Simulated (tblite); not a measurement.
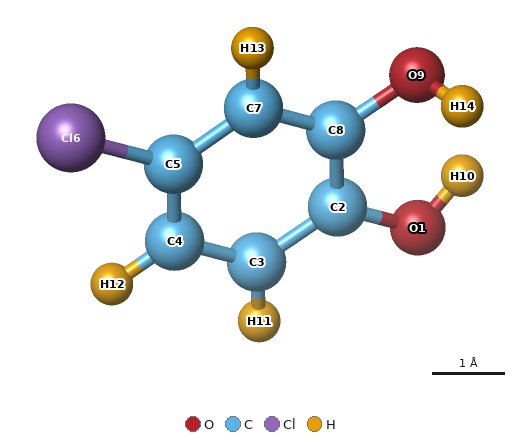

Figure 1. The starting structure (ball-and-stick view, seen at a tilt; atoms are numbered from 1 in the order of the input). Bond lengths as drawn: C–C 1.38 to 1.40 Å, C–Cl 1.73 Å, C–H 1.08 Å, C–O 1.36 to 1.39 Å and H–O 0.96 to 0.97 Å.

## Run report: C₆H₅ClO₂, saddle-point search

The run: saddle-point search of C₆H₅ClO₂ (4-chlorocatechol), SMILES Oc1ccc(Cl)cc1O. Method and program: GFN2-xTB saddle search (eigenvector following) and harmonic vibrations, gas phase (tblite 0.8.0).

### Output
```
step      E/eV     max force
  0    -763.81591   0.0436
  1    -763.81399   0.2441
  2    -763.81508   0.1041
  3    -763.81584   0.0333
  4    -763.81525   0.0491
  5    -763.81478   0.0712
  6    -763.81466   0.0406
  7    -763.81468   0.0030
lowest wavenumbers (cm-1): -270.9 118.7 204.8 227.9 274.1 338.9
```

### Trajectory as extended XYZ (Å, eV, eV/Å), 8 frames, from step=0 to step=7
```
14
Properties=species:S:1:pos:R:3:forces:R:3 step=0 energy=-763.81591
O    -1.7788    1.6570    0.1060   -0.0220   0.0070  -0.0160
C    -0.6963    0.8473    0.0008    0.0140   0.0170  -0.0140
C     0.5617    1.3893   -0.2198    0.0230   0.0180   0.0100
C     1.6682    0.5679   -0.3286    0.0020   0.0120  -0.0060
C     1.5145   -0.8051   -0.2254   -0.0200   0.0250  -0.0020
Cl    2.8974   -1.8325   -0.3643   -0.0090  -0.0110  -0.0070
C     0.2676   -1.3690   -0.0025    0.0080   0.0090  -0.0030
C    -0.8351   -0.5414    0.1190    0.0040  -0.0080   0.0170
O    -2.1064   -1.0609    0.3157    0.0010  -0.0020  -0.0210
H    -2.5746    1.1030    0.0943    0.0080  -0.0180  -0.0050
H     0.6525    2.4598   -0.3071    0.0130  -0.0040   0.0040
H     2.6440    0.9943   -0.5012   -0.0200  -0.0260   0.0090
H     0.1477   -2.4380    0.0723   -0.0200   0.0150   0.0130
H    -2.3622   -0.9716    1.2408    0.0180  -0.0330   0.0220
14
Properties=species:S:1:pos:R:3:forces:R:3 step=1 energy=-763.81399
O    -1.7870    1.6446    0.1014   -0.0130  -0.0100   0.0000
C    -0.6965    0.8414    0.0061   -0.0010  -0.0010  -0.0010
C     0.5609    1.3883   -0.2067   -0.0010  -0.0020   0.0000
C     1.6683    0.5688   -0.3241    0.0000  -0.0020   0.0000
C     1.5172   -0.8049   -0.2336    0.0000   0.0010   0.0000
Cl    2.8971   -1.8327   -0.3972   -0.0030   0.0020   0.0010
C     0.2740   -1.3718   -0.0028    0.0010   0.0000   0.0000
C    -0.8296   -0.5481    0.1278   -0.0100  -0.0080  -0.0070
O    -2.0908   -1.0854    0.3338   -0.0470   0.0670   0.2300
H    -2.5786    1.0857    0.0624    0.0140   0.0100   0.0000
H     0.6522    2.4591   -0.2874    0.0000  -0.0010   0.0000
H     2.6436    0.9952   -0.4944    0.0000   0.0000   0.0000
H     0.1512   -2.4400    0.0742    0.0000   0.0000   0.0000
H    -2.3822   -0.9003    1.2405    0.0590  -0.0560  -0.2220
14
Properties=species:S:1:pos:R:3:forces:R:3 step=2 energy=-763.81508
O    -1.7850    1.6484    0.0988   -0.0060   0.0050  -0.0070
C    -0.6960    0.8444    0.0042    0.0050   0.0100  -0.0060
C     0.5618    1.3895   -0.2095    0.0100   0.0090   0.0020
C     1.6683    0.5685   -0.3243    0.0010   0.0050  -0.0030
C     1.5153   -0.8050   -0.2311   -0.0090   0.0090   0.0000
Cl    2.8953   -1.8329   -0.3926   -0.0050  -0.0050   0.0020
C     0.2709   -1.3706   -0.0008    0.0010   0.0050  -0.0010
C    -0.8316   -0.5444    0.1268    0.0040   0.0040   0.0070
O    -2.0985   -1.0697    0.3306    0.0180  -0.0300  -0.0980
H    -2.5765    1.0890    0.0651    0.0050  -0.0040   0.0050
H     0.6534    2.4602   -0.2913    0.0060   0.0000  -0.0010
H     2.6440    0.9945   -0.4953   -0.0070  -0.0110   0.0030
H     0.1498   -2.4391    0.0761   -0.0100   0.0070   0.0040
H    -2.3712   -0.9327    1.2432   -0.0110  -0.0030   0.0930
14
Properties=species:S:1:pos:R:3:forces:R:3 step=3 energy=-763.81584
O    -1.7823    1.6531    0.1020   -0.0100   0.0030  -0.0110
C    -0.6961    0.8470    0.0019    0.0060   0.0090  -0.0070
C     0.5622    1.3903   -0.2151    0.0100   0.0090   0.0040
C     1.6682    0.5685   -0.3271    0.0010   0.0050  -0.0020
C     1.5146   -0.8046   -0.2279   -0.0100   0.0110   0.0000
Cl    2.8956   -1.8333   -0.3763   -0.0060  -0.0050  -0.0030
C     0.2690   -1.3689   -0.0014    0.0020   0.0050  -0.0010
C    -0.8334   -0.5419    0.1221    0.0010  -0.0020   0.0060
O    -2.1024   -1.0657    0.3204   -0.0040   0.0070   0.0020
H    -2.5750    1.0948    0.0836    0.0050  -0.0070  -0.0030
H     0.6543    2.4607   -0.3000    0.0070  -0.0010   0.0010
H     2.6441    0.9935   -0.4994   -0.0080  -0.0120   0.0050
H     0.1471   -2.4374    0.0755   -0.0100   0.0080   0.0060
H    -2.3659   -0.9561    1.2416    0.0160  -0.0290   0.0030
14
Properties=species:S:1:pos:R:3:forces:R:3 step=4 energy=-763.81525
O    -1.7848    1.6494    0.0998   -0.0070   0.0000  -0.0060
C    -0.6962    0.8451    0.0034    0.0020   0.0040  -0.0040
C     0.5619    1.3898   -0.2109    0.0040   0.0040   0.0010
C     1.6682    0.5687   -0.3253    0.0000   0.0020  -0.0010
C     1.5154   -0.8047   -0.2306   -0.0040   0.0050   0.0000
Cl    2.8954   -1.8334   -0.3874   -0.0040  -0.0020   0.0000
C     0.2708   -1.3699   -0.0016    0.0000   0.0030   0.0000
C    -0.8318   -0.5440    0.1251   -0.0020  -0.0010   0.0010
O    -2.0977   -1.0728    0.3270   -0.0100   0.0150   0.0400
H    -2.5764    1.0898    0.0722    0.0060  -0.0010  -0.0010
H     0.6541    2.4604   -0.2935    0.0030   0.0000   0.0000
H     2.6441    0.9939   -0.4964   -0.0030  -0.0050   0.0020
H     0.1483   -2.4381    0.0757   -0.0050   0.0030   0.0030
H    -2.3713   -0.9343    1.2425    0.0190  -0.0260  -0.0370
14
Properties=species:S:1:pos:R:3:forces:R:3 step=5 energy=-763.81478
O    -1.7863    1.6461    0.1007   -0.0060  -0.0010  -0.0020
C    -0.6963    0.8427    0.0054    0.0010   0.0020  -0.0020
C     0.5613    1.3889   -0.2079    0.0020   0.0010   0.0000
C     1.6683    0.5688   -0.3245    0.0000   0.0010   0.0000
C     1.5164   -0.8048   -0.2326   -0.0020   0.0020   0.0010
Cl    2.8963   -1.8328   -0.3950   -0.0020  -0.0010   0.0010
C     0.2728   -1.3712   -0.0019    0.0000   0.0010   0.0000
C    -0.8303   -0.5465    0.1275   -0.0030  -0.0010  -0.0020
O    -2.0934   -1.0797    0.3324   -0.0140   0.0180   0.0670
H    -2.5775    1.0869    0.0644    0.0050   0.0020   0.0010
H     0.6529    2.4596   -0.2892    0.0020   0.0000   0.0000
H     2.6437    0.9947   -0.4952   -0.0010  -0.0020   0.0010
H     0.1504   -2.4394    0.0754   -0.0020   0.0020   0.0010
H    -2.3784   -0.9132    1.2404    0.0210  -0.0230  -0.0640
14
Properties=species:S:1:pos:R:3:forces:R:3 step=6 energy=-763.81466
O    -1.7868    1.6438    0.1042   -0.0020  -0.0010   0.0000
C    -0.6963    0.8402    0.0078    0.0000   0.0000  -0.0010
C     0.5606    1.3876   -0.2061    0.0000   0.0000   0.0000
C     1.6683    0.5687   -0.3246    0.0000   0.0000   0.0000
C     1.5177   -0.8050   -0.2342   -0.0010   0.0010   0.0000
Cl    2.8978   -1.8320   -0.3989   -0.0010   0.0000   0.0000
C     0.2750   -1.3725   -0.0023    0.0000   0.0000   0.0000
C    -0.8289   -0.5493    0.1296   -0.0020  -0.0010  -0.0010
O    -2.0888   -1.0876    0.3370   -0.0070   0.0090   0.0390
H    -2.5787    1.0863    0.0609    0.0020   0.0010   0.0000
H     0.6511    2.4584   -0.2869    0.0000   0.0000   0.0000
H     2.6432    0.9956   -0.4957    0.0000  -0.0010   0.0000
H     0.1528   -2.4407    0.0748   -0.0010   0.0000   0.0000
H    -2.3870   -0.8934    1.2344    0.0100  -0.0100  -0.0370
14
Properties=species:S:1:pos:R:3:forces:R:3 step=7 energy=-763.81468
O    -1.7869    1.6436    0.1045    0.0000   0.0000   0.0000
C    -0.6964    0.8399    0.0081    0.0000   0.0000   0.0000
C     0.5605    1.3875   -0.2059    0.0000   0.0000   0.0000
C     1.6683    0.5687   -0.3247    0.0000   0.0000   0.0000
C     1.5178   -0.8050   -0.2344    0.0000   0.0000   0.0000
Cl    2.8979   -1.8320   -0.3996    0.0000   0.0000   0.0000
C     0.2752   -1.3726   -0.0022    0.0000   0.0000   0.0000
C    -0.8288   -0.5496    0.1300    0.0000   0.0000   0.0000
O    -2.0881   -1.0886    0.3378    0.0000   0.0000   0.0030
H    -2.5788    1.0864    0.0604    0.0000   0.0000   0.0000
H     0.6510    2.4583   -0.2866    0.0000   0.0000   0.0000
H     2.6432    0.9957   -0.4958    0.0000   0.0000   0.0000
H     0.1530   -2.4407    0.0751    0.0000   0.0000   0.0000
H    -2.3881   -0.8917    1.2332    0.0000   0.0000  -0.0030
```

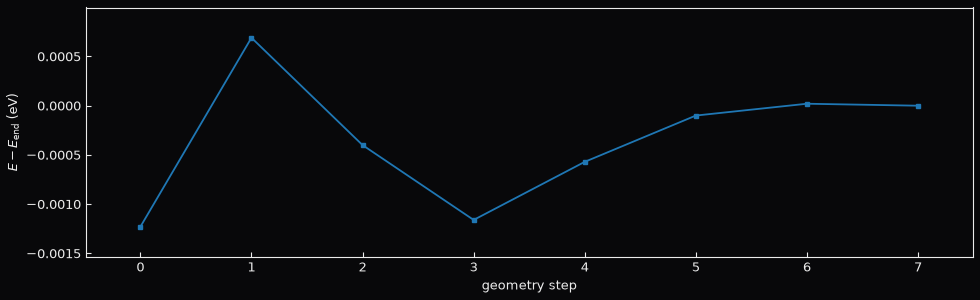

Figure 2. Progress of the saddle-point search, step by step (steps are counted from 0).

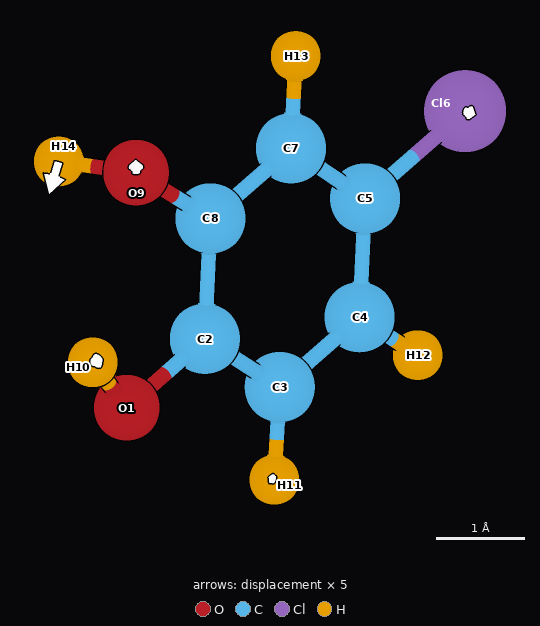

Figure 3. The starting structure with the displacements as white arrows, magnified 5 times (ball-and-stick view, seen at an oblique angle). The two geometries are laid on each other by the best rigid fit. The largest move after the best rigid fit is that of H14, 0.084 Å. Largest moves by element: H 0.084 Å, O 0.040 Å, Cl 0.035 Å, C 0.015 Å. Over 7 geometry steps the energy rises by 0.001 eV. The largest force component goes from 0.033 to 0.003 eV/Å. (Atoms are counted from 1 in the order of the input.)

The run was set up as follows.

### Input file
```
{"job": {"xc": "GFN2-xTB", "basis": "xTB", "kind": "saddle"}, "charge": 0, "multiplicity": 1}
O     -1.778841     1.656974     0.106022
C     -0.696304     0.847254     0.000844
C      0.561670     1.389313    -0.219828
C      1.668177     0.567875    -0.328558
C      1.514508    -0.805130    -0.225429
Cl     2.897355    -1.832490    -0.364303
C      0.267639    -1.368975    -0.002505
C     -0.835134    -0.541361     0.118983
O     -2.106404    -1.060870     0.315701
H     -2.574604     1.102953     0.094281
H      0.652472     2.459794    -0.307087
H      2.644002     0.994303    -0.501211
H      0.147663    -2.438048     0.072336
H     -2.362200    -0.971591     1.240753
```

The first line tells a small driver script what to run in tblite; the rest is the geometry in Å.

Launched with:
```bash
OMP_NUM_THREADS=1 python <driver script> task.json out
```

### Key numbers

```csv
quantity,value
outcome,converged
total energy,−763.8147 eV
point group,C1
hardware,"1 CPU thread, shared host"
wall time,3 s
peak memory,0.19 GiB
```

Hardware used: one thread of Arm Neoverse V1. The machine was shared with other jobs.
